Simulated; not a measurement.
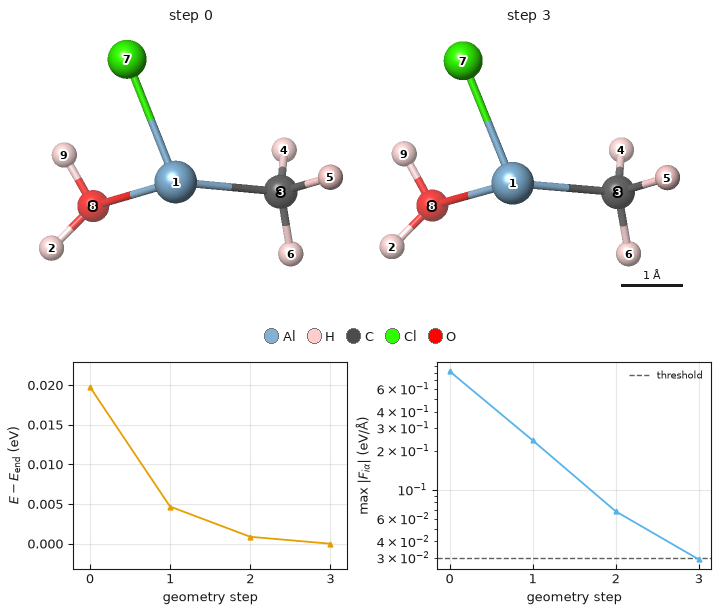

First and last geometry of a relaxation of CH$_{5}$AlClO (multiplicity 2), with the history of the run. A ball-and-stick model, seen from a free direction.

The run was meant to prepare an end point of a later path (reaction) calculation, from a guessed geometry; whether the relaxed structure still is that end point isn't judged here.

Method: UKS PBE0-D4/def2-SVP.

Input file:
```yaml
crystal:
  periodic: [false, false, false]
  atoms:
    - { symbol: Al, position_ang: [-0.015598, 0.638281, 0.062503] }
    - { symbol: H, position_ang: [0.071879, 0.363269, 2.802096] }
    - { symbol: C, position_ang: [1.640828, 0.032635, -0.811086] }
    - { symbol: H, position_ang: [1.71376, -1.067309, -0.787358] }
    - { symbol: H, position_ang: [1.671488, 0.349574, -1.864503] }
    - { symbol: H, position_ang: [2.530158, 0.459485, -0.319107] }
    - { symbol: Cl, position_ang: [-1.747611, -0.663968, -0.259873] }
    - { symbol: O, position_ang: [0.132679, -0.171299, 1.977986] }
    - { symbol: H, position_ang: [-0.656482, -0.741866, 1.975641] }
magnetization:
  spin_polarized: true
  initial_magnetization: 1
basis:
  gaussian: { orbitals: def2-SVP }
hamiltonian:
  xc: pbe0
  dispersion: d4
relax:
  f_tol: 0.03
  max_steps: 50
```

Run as
```bash
dft run input.yaml --threads 4 --pin off --max-ram 5120MiB --backend cpu --events-out ev --progress --plain --runs-dir out
```

What do the curves and the structures tell?

It converged. The energy falls by 0.020 eV in 3 geometry steps. The largest force component goes from 0.82 to 0.029 eV/Å. H2 moves most after the best rigid fit: 0.092 Å. Largest moves by element: H 0.092 Å, Cl 0.040 Å, Al 0.031 Å, O 0.025 Å, C 0.013 Å. Near-neighbour distances that change, for instance: Al1–O8 2.085 → 2.057 Å, H2–O8 0.984 → 0.966 Å. Bond angles that change, for instance: Al1–O8–H2 123.6° → 117.3°. The run took 14 s on 4 threads of Arm Neoverse N1, on a shared host, peak memory 0.25 GiB.
